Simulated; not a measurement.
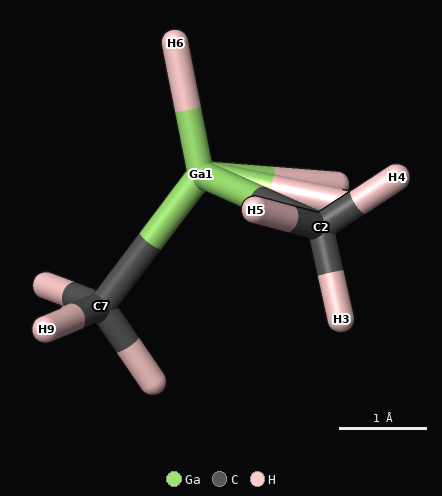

*The input geometry (stick view, seen at a tilt; atoms are numbered from 1 in the order of the input). Sticks mark near contacts.*

Bond lengths as drawn: C–Ga 1.98 to 2.23 Å, C–H 1.09 Å and Ga–H 1.56 to 1.79 Å.

C$_{2}$H$_{9}$Ga: molecular dynamics (part 1 of 3)

The run: molecular dynamics of C$_{2}$H$_{9}$Ga. Method and program: RHF/def2-SVP.

It belongs to a series of runs on one base structure; here: dynamics from the highest image of the converged band. Figures and captions count atoms from 1; the log counts them from 0 in places.

Input
```yaml
crystal:
  periodic: [false, false, false]
  atoms:
    - { symbol: Ga, position_ang: [0.03567, -0.350708, -0.026703] }
    - { symbol: C, position_ang: [-0.127623, -0.095961, 2.185602] }
    - { symbol: H, position_ang: [-1.12453, -0.254453, 2.599636] }
    - { symbol: H, position_ang: [0.622322, -0.469071, 2.885346] }
    - { symbol: H, position_ang: [0.034921, 0.982175, 2.10042] }
    - { symbol: H, position_ang: [1.494764, 0.004628, -0.455366] }
    - { symbol: C, position_ang: [-1.718354, 0.040193, -0.855201] }
    - { symbol: H, position_ang: [-2.505127, -0.574592, -0.414999] }
    - { symbol: H, position_ang: [-1.986947, 1.088983, -0.708519] }
    - { symbol: H, position_ang: [-1.697046, -0.151549, -1.929593] }
    - { symbol: H, position_ang: [0.076481, -2.037531, 0.565147] }
    - { symbol: H, position_ang: [0.003469, -1.341214, 1.348031] }
basis:
  gaussian: { orbitals: def2-SVP }
hamiltonian:
  xc: hf
md:
  timestep: 0.5
  n_steps: 200
  ensemble: nve
  temperature: 100.0
  initial_velocities: maxwell_boltzmann
  seed: 11096
```

Hardware: 2 threads of Arm Neoverse V2, 24 GiB of memory available, shared host.

Launch command:
```bash
dft run input.yaml --threads 2 --pin off --max-ram 3072MiB --backend cpu --events-out ev --progress --plain --runs-dir out
```

The program's output
```
Engine: dft, aarch64-unknown-linux-gnu
Functional definition: HF
  exchange = exact_x
  correlation = 0
1163 factors; integrals over basis functions are off by at most 3.5e-4 eV
mean field evaluation 1: about -54523.5604 eV, gradient 3.0e1 eV
mean field evaluation 2: about -54523.6007 eV, gradient 3.0e1 eV
mean field evaluation 4: about -54526.2333 eV, gradient 3.0e0 eV
mean field evaluation 8: about -54526.2660 eV, gradient 2.0e-4 eV
mean field -54526.26598748 eV, -2003.8033158094 hartree, gradient 6.7e-6 eV, S^2 0.000000; 0 other end points of the search recorded, 0 dependent functions left out
the calculation of the forces begins
reference -54526.26598748 eV, -2003.8033158094 hartree; 26, 26 occupied and 79, 79 virtual orbitals, 1163 factors
md step     0: t =     0.00 fs  T =   100.0 K  F+E_penalty+E_count = -54526.26598748 eV  E_kin = 0.129260 eV  conserved = -54526.13672748 eV  (32 SCF iters)
these checks for a lower state are left out or cut short: starts, cluster_reference, orbital_swaps, neighbouring_geometries, increment
1163 factors; integrals over basis functions are off by at most 3.6e-4 eV
mean field evaluation 16: about -54526.2626 eV, gradient 6.6e-4 eV
mean field -54526.26261235 eV, -2003.8031917755 hartree, gradient 1.6e-5 eV, S^2 0.000000; 0 other end points of the search recorded, 0 dependent functions left out
the calculation of the forces begins
reference -54526.26261235 eV, -2003.8031917755 hartree; 26, 26 occupied and 79, 79 virtual orbitals, 1163 factors
md step     1: t =     0.50 fs  T =    97.4 K  F+E_penalty+E_count = -54526.26261235 eV  E_kin = 0.125941 eV  conserved = -54526.13667120 eV  (32 SCF iters)
[... from here on the SCF iterations and repeated set-up lines of each step are left out, up to the last step ...]
md step     2: t =     1.00 fs  T =    90.5 K  F+E_penalty+E_count = -54526.25355446 eV  E_kin = 0.117030 eV  conserved = -54526.13652404 eV  (25 SCF iters)
md step     3: t =     1.50 fs  T =    81.1 K  F+E_penalty+E_count = -54526.24111767 eV  E_kin = 0.104788 eV  conserved = -54526.13633009 eV  (25 SCF iters)
md step     4: t =     2.00 fs  T =    71.3 K  F+E_penalty+E_count = -54526.22835050 eV  E_kin = 0.092209 eV  conserved = -54526.13614148 eV  (25 SCF iters)
md step     5: t =     2.50 fs  T =    63.6 K  F+E_penalty+E_count = -54526.21822733 eV  E_kin = 0.082226 eV  conserved = -54526.13600162 eV  (25 SCF iters)
md step     6: t =     3.00 fs  T =    59.6 K  F+E_penalty+E_count = -54526.21296314 eV  E_kin = 0.077031 eV  conserved = -54526.13593238 eV  (25 SCF iters)
md step     7: t =     3.50 fs  T =    60.1 K  F+E_penalty+E_count = -54526.21366952 eV  E_kin = 0.077742 eV  conserved = -54526.13592772 eV  (25 SCF iters)
md step     8: t =     4.00 fs  T =    65.4 K  F+E_penalty+E_count = -54526.22044764 eV  E_kin = 0.084491 eV  conserved = -54526.13595683 eV  (26 SCF iters)
md step     9: t =     4.50 fs  T =    75.0 K  F+E_penalty+E_count = -54526.23287849 eV  E_kin = 0.096906 eV  conserved = -54526.13597280 eV  (31 SCF iters)
md step    10: t =     5.00 fs  T =    88.8 K  F+E_penalty+E_count = -54526.25076899 eV  E_kin = 0.114843 eV  conserved = -54526.13592567 eV  (32 SCF iters)
md step    11: t =     5.50 fs  T =   107.7 K  F+E_penalty+E_count = -54526.27494864 eV  E_kin = 0.139172 eV  conserved = -54526.13577695 eV  (31 SCF iters)
md step    12: t =     6.00 fs  T =   133.4 K  F+E_penalty+E_count = -54526.30788661 eV  E_kin = 0.172372 eV  conserved = -54526.13551499 eV  (31 SCF iters)
md step    13: t =     6.50 fs  T =   169.2 K  F+E_penalty+E_count = -54526.35389143 eV  E_kin = 0.218720 eV  conserved = -54526.13517110 eV  (31 SCF iters)
md step    14: t =     7.00 fs  T =   219.6 K  F+E_penalty+E_count = -54526.41866106 eV  E_kin = 0.283826 eV  conserved = -54526.13483508 eV  (31 SCF iters)
md step    15: t =     7.50 fs  T =   288.8 K  F+E_penalty+E_count = -54526.50796804 eV  E_kin = 0.373297 eV  conserved = -54526.13467129 eV  (31 SCF iters)
md step    16: t =     8.00 fs  T =   379.3 K  F+E_penalty+E_count = -54526.62527350 eV  E_kin = 0.490338 eV  conserved = -54526.13493578 eV  (31 SCF iters)
md step    17: t =     8.50 fs  T =   489.0 K  F+E_penalty+E_count = -54526.76808025 eV  E_kin = 0.632104 eV  conserved = -54526.13597623 eV  (30 SCF iters)
md step    18: t =     9.00 fs  T =   607.3 K  F+E_penalty+E_count = -54526.92312699 eV  E_kin = 0.784972 eV  conserved = -54526.13815450 eV  (30 SCF iters)
md step    19: t =     9.50 fs  T =   711.9 K  F+E_penalty+E_count = -54527.06181289 eV  E_kin = 0.920265 eV  conserved = -54526.14154768 eV  (30 SCF iters)
md step    20: t =    10.00 fs  T =   770.1 K  F+E_penalty+E_count = -54527.14063694 eV  E_kin = 0.995372 eV  conserved = -54526.14526509 eV  (30 SCF iters)
md step    21: t =    10.50 fs  T =   750.4 K  F+E_penalty+E_count = -54527.11661163 eV  E_kin = 0.969938 eV  conserved = -54526.14667325 eV  (30 SCF iters)
md step    22: t =    11.00 fs  T =   653.1 K  F+E_penalty+E_count = -54526.98659062 eV  E_kin = 0.844228 eV  conserved = -54526.14236237 eV  (32 SCF iters)
md step    23: t =    11.50 fs  T =   539.7 K  F+E_penalty+E_count = -54526.83092410 eV  E_kin = 0.697641 eV  conserved = -54526.13328273 eV  (30 SCF iters)
md step    24: t =    12.00 fs  T =   511.2 K  F+E_penalty+E_count = -54526.78903954 eV  E_kin = 0.660723 eV  conserved = -54526.12831647 eV  (30 SCF iters)
md step    25: t =    12.50 fs  T =   618.3 K  F+E_penalty+E_count = -54526.93289917 eV  E_kin = 0.799202 eV  conserved = -54526.13369721 eV  (30 SCF iters)
md step    26: t =    13.00 fs  T =   805.9 K  F+E_penalty+E_count = -54527.18448277 eV  E_kin = 1.041736 eV  conserved = -54526.14274658 eV  (29 SCF iters)
md step    27: t =    13.50 fs  T =   973.0 K  F+E_penalty+E_count = -54527.40459555 eV  E_kin = 1.257705 eV  conserved = -54526.14689056 eV  (30 SCF iters)
md step    28: t =    14.00 fs  T =  1060.4 K  F+E_penalty+E_count = -54527.51628146 eV  E_kin = 1.370728 eV  conserved = -54526.14555319 eV  (31 SCF iters)
md step    29: t =    14.50 fs  T =  1069.3 K  F+E_penalty+E_count = -54527.52430831 eV  E_kin = 1.382183 eV  conserved = -54526.14212490 eV  (31 SCF iters)
md step    30: t =    15.00 fs  T =  1030.6 K  F+E_penalty+E_count = -54527.47118065 eV  E_kin = 1.332157 eV  conserved = -54526.13902369 eV  (31 SCF iters)
md step    31: t =    15.50 fs  T =   977.2 K  F+E_penalty+E_count = -54527.40015160 eV  E_kin = 1.263192 eV  conserved = -54526.13695951 eV  (31 SCF iters)
md step    32: t =    16.00 fs  T =   933.0 K  F+E_penalty+E_count = -54527.34180538 eV  E_kin = 1.206012 eV  conserved = -54526.13579306 eV  (31 SCF iters)
md step    33: t =    16.50 fs  T =   912.1 K  F+E_penalty+E_count = -54527.31416585 eV  E_kin = 1.178955 eV  conserved = -54526.13521095 eV  (32 SCF iters)
md step    34: t =    17.00 fs  T =   921.7 K  F+E_penalty+E_count = -54527.32642681 eV  E_kin = 1.191430 eV  conserved = -54526.13499648 eV  (32 SCF iters)
md step    35: t =    17.50 fs  T =   964.5 K  F+E_penalty+E_count = -54527.38184798 eV  E_kin = 1.246775 eV  conserved = -54526.13507310 eV  (32 SCF iters)
md step    36: t =    18.00 fs  T =  1039.3 K  F+E_penalty+E_count = -54527.47886012 eV  E_kin = 1.343402 eV  conserved = -54526.13545828 eV  (31 SCF iters)
md step    37: t =    18.50 fs  T =  1140.9 K  F+E_penalty+E_count = -54527.61087276 eV  E_kin = 1.474665 eV  conserved = -54526.13620764 eV  (31 SCF iters)
md step    38: t =    19.00 fs  T =  1259.6 K  F+E_penalty+E_count = -54527.76557281 eV  E_kin = 1.628203 eV  conserved = -54526.13736984 eV  (31 SCF iters)
md step    39: t =    19.50 fs  T =  1381.3 K  F+E_penalty+E_count = -54527.92439134 eV  E_kin = 1.785442 eV  conserved = -54526.13894974 eV  (29 SCF iters)
md step    40: t =    20.00 fs  T =  1486.9 K  F+E_penalty+E_count = -54528.06278389 eV  E_kin = 1.921948 eV  conserved = -54526.14083547 eV  (30 SCF iters)
md step    41: t =    20.50 fs  T =  1554.9 K  F+E_penalty+E_count = -54528.15248807 eV  E_kin = 2.009838 eV  conserved = -54526.14265040 eV  (30 SCF iters)
md step    42: t =    21.00 fs  T =  1566.1 K  F+E_penalty+E_count = -54528.16791502 eV  E_kin = 2.024341 eV  conserved = -54526.14357440 eV  (30 SCF iters)
md step    43: t =    21.50 fs  T =  1513.5 K  F+E_penalty+E_count = -54528.09879647 eV  E_kin = 1.956330 eV  conserved = -54526.14246633 eV  (32 SCF iters)
md step    44: t =    22.00 fs  T =  1413.7 K  F+E_penalty+E_count = -54527.96618552 eV  E_kin = 1.827347 eV  conserved = -54526.13883857 eV  (30 SCF iters)
md step    45: t =    22.50 fs  T =  1309.6 K  F+E_penalty+E_count = -54527.82708512 eV  E_kin = 1.692737 eV  conserved = -54526.13434820 eV  (30 SCF iters)
md step    46: t =    23.00 fs  T =  1250.4 K  F+E_penalty+E_count = -54527.74852722 eV  E_kin = 1.616204 eV  conserved = -54526.13232281 eV  (30 SCF iters)
md step    47: t =    23.50 fs  T =  1258.1 K  F+E_penalty+E_count = -54527.76052505 eV  E_kin = 1.626283 eV  conserved = -54526.13424251 eV  (31 SCF iters)
md step    48: t =    24.00 fs  T =  1313.2 K  F+E_penalty+E_count = -54527.83540376 eV  E_kin = 1.697459 eV  conserved = -54526.13794443 eV  (31 SCF iters)
md step    49: t =    24.50 fs  T =  1374.4 K  F+E_penalty+E_count = -54527.91706351 eV  E_kin = 1.776552 eV  conserved = -54526.14051168 eV  (31 SCF iters)
md step    50: t =    25.00 fs  T =  1409.6 K  F+E_penalty+E_count = -54527.96306388 eV  E_kin = 1.822040 eV  conserved = -54526.14102358 eV  (30 SCF iters)
md step    51: t =    25.50 fs  T =  1408.5 K  F+E_penalty+E_count = -54527.96075622 eV  E_kin = 1.820590 eV  conserved = -54526.14016584 eV  (30 SCF iters)
md step    52: t =    26.00 fs  T =  1377.6 K  F+E_penalty+E_count = -54527.91949174 eV  E_kin = 1.780647 eV  conserved = -54526.13884512 eV  (30 SCF iters)
md step    53: t =    26.50 fs  T =  1330.7 K  F+E_penalty+E_count = -54527.85759592 eV  E_kin = 1.720009 eV  conserved = -54526.13758683 eV  (30 SCF iters)
md step    54: t =    27.00 fs  T =  1282.2 K  F+E_penalty+E_count = -54527.79390409 eV  E_kin = 1.657322 eV  conserved = -54526.13658201 eV  (31 SCF iters)
md step    55: t =    27.50 fs  T =  1244.2 K  F+E_penalty+E_count = -54527.74414899 eV  E_kin = 1.608275 eV  conserved = -54526.13587369 eV  (30 SCF iters)
md step    56: t =    28.00 fs  T =  1225.7 K  F+E_penalty+E_count = -54527.71976917 eV  E_kin = 1.584294 eV  conserved = -54526.13547543 eV  (32 SCF iters)
md step    57: t =    28.50 fs  T =  1231.6 K  F+E_penalty+E_count = -54527.72737668 eV  E_kin = 1.591962 eV  conserved = -54526.13541440 eV  (31 SCF iters)
md step    58: t =    29.00 fs  T =  1262.9 K  F+E_penalty+E_count = -54527.76817611 eV  E_kin = 1.632441 eV  conserved = -54526.13573534 eV  (30 SCF iters)
md step    59: t =    29.50 fs  T =  1315.8 K  F+E_penalty+E_count = -54527.83723957 eV  E_kin = 1.700746 eV  conserved = -54526.13649405 eV  (31 SCF iters)
md step    60: t =    30.00 fs  T =  1381.0 K  F+E_penalty+E_count = -54527.92280482 eV  E_kin = 1.785081 eV  conserved = -54526.13772374 eV  (31 SCF iters)
md step    61: t =    30.50 fs  T =  1444.2 K  F+E_penalty+E_count = -54528.00609222 eV  E_kin = 1.866720 eV  conserved = -54526.13937223 eV  (31 SCF iters)
md step    62: t =    31.00 fs  T =  1486.6 K  F+E_penalty+E_count = -54528.06272440 eV  E_kin = 1.921563 eV  conserved = -54526.14116139 eV  (30 SCF iters)
md step    63: t =    31.50 fs  T =  1489.6 K  F+E_penalty+E_count = -54528.06784794 eV  E_kin = 1.925471 eV  conserved = -54526.14237708 eV  (31 SCF iters)
md step    64: t =    32.00 fs  T =  1443.2 K  F+E_penalty+E_count = -54528.00745133 eV  E_kin = 1.865536 eV  conserved = -54526.14191549 eV  (33 SCF iters)
md step    65: t =    32.50 fs  T =  1358.0 K  F+E_penalty+E_count = -54527.89438043 eV  E_kin = 1.755348 eV  conserved = -54526.13903264 eV  (31 SCF iters)
md step    66: t =    33.00 fs  T =  1270.3 K  F+E_penalty+E_count = -54527.77683818 eV  E_kin = 1.641992 eV  conserved = -54526.13484586 eV  (31 SCF iters)
md step    67: t =    33.50 fs  T =  1227.6 K  F+E_penalty+E_count = -54527.71925216 eV  E_kin = 1.586779 eV  conserved = -54526.13247361 eV  (31 SCF iters)
md step    68: t =    34.00 fs  T =  1255.6 K  F+E_penalty+E_count = -54527.75697603 eV  E_kin = 1.623016 eV  conserved = -54526.13395981 eV  (32 SCF iters)
md step    69: t =    34.50 fs  T =  1338.5 K  F+E_penalty+E_count = -54527.86787207 eV  E_kin = 1.730161 eV  conserved = -54526.13771119 eV  (31 SCF iters)
md step    70: t =    35.00 fs  T =  1434.0 K  F+E_penalty+E_count = -54527.99431960 eV  E_kin = 1.853640 eV  conserved = -54526.14067919 eV  (31 SCF iters)
md step    71: t =    35.50 fs  T =  1505.2 K  F+E_penalty+E_count = -54528.08719666 eV  E_kin = 1.945642 eV  conserved = -54526.14155432 eV  (31 SCF iters)
md step    72: t =    36.00 fs  T =  1537.0 K  F+E_penalty+E_count = -54528.12756009 eV  E_kin = 1.986690 eV  conserved = -54526.14086971 eV  (31 SCF iters)
md step    73: t =    36.50 fs  T =  1533.1 K  F+E_penalty+E_count = -54528.12124345 eV  E_kin = 1.981643 eV  conserved = -54526.13960024 eV  (31 SCF iters)
md step    74: t =    37.00 fs  T =  1506.0 K  F+E_penalty+E_count = -54528.08506540 eV  E_kin = 1.946708 eV  conserved = -54526.13835779 eV  (31 SCF iters)
md step    75: t =    37.50 fs  T =  1469.7 K  F+E_penalty+E_count = -54528.03705640 eV  E_kin = 1.899692 eV  conserved = -54526.13736446 eV  (32 SCF iters)
md step    76: t =    38.00 fs  T =  1435.6 K  F+E_penalty+E_count = -54527.99234197 eV  E_kin = 1.855710 eV  conserved = -54526.13663220 eV  (32 SCF iters)
md step    77: t =    38.50 fs  T =  1412.9 K  F+E_penalty+E_count = -54527.96238673 eV  E_kin = 1.826266 eV  conserved = -54526.13612042 eV  (32 SCF iters)
md step    78: t =    39.00 fs  T =  1407.6 K  F+E_penalty+E_count = -54527.95526612 eV  E_kin = 1.819445 eV  conserved = -54526.13582074 eV  (32 SCF iters)
md step    79: t =    39.50 fs  T =  1423.3 K  F+E_penalty+E_count = -54527.97559735 eV  E_kin = 1.839810 eV  conserved = -54526.13578696 eV  (32 SCF iters)
md step    80: t =    40.00 fs  T =  1460.3 K  F+E_penalty+E_count = -54528.02369208 eV  E_kin = 1.887582 eV  conserved = -54526.13610963 eV  (31 SCF iters)
md step    81: t =    40.50 fs  T =  1514.3 K  F+E_penalty+E_count = -54528.09424277 eV  E_kin = 1.957369 eV  conserved = -54526.13687371 eV  (31 SCF iters)
md step    82: t =    41.00 fs  T =  1576.0 K  F+E_penalty+E_count = -54528.17521466 eV  E_kin = 2.037115 eV  conserved = -54526.13809948 eV  (30 SCF iters)
md step    83: t =    41.50 fs  T =  1631.0 K  F+E_penalty+E_count = -54528.24788083 eV  E_kin = 2.108227 eV  conserved = -54526.13965406 eV  (31 SCF iters)
md step    84: t =    42.00 fs  T =  1662.0 K  F+E_penalty+E_count = -54528.28936500 eV  E_kin = 2.148243 eV  conserved = -54526.14112218 eV  (31 SCF iters)
md step    85: t =    42.50 fs  T =  1653.8 K  F+E_penalty+E_count = -54528.27948747 eV  E_kin = 2.137764 eV  conserved = -54526.14172363 eV  (31 SCF iters)
md step    86: t =    43.00 fs  T =  1603.0 K  F+E_penalty+E_count = -54528.21259338 eV  E_kin = 2.072017 eV  conserved = -54526.14057638 eV  (33 SCF iters)
md step    87: t =    43.50 fs  T =  1525.7 K  F+E_penalty+E_count = -54528.10966681 eV  E_kin = 1.972071 eV  conserved = -54526.13759621 eV  (31 SCF iters)
md step    88: t =    44.00 fs  T =  1456.9 K  F+E_penalty+E_count = -54528.01760756 eV  E_kin = 1.883203 eV  conserved = -54526.13440496 eV  (31 SCF iters)
```

Run time: the run behind this (12 atoms in its input) took 3.6 min on 2 threads of Arm Neoverse V2. The machine was shared with other jobs. The program was a development build.
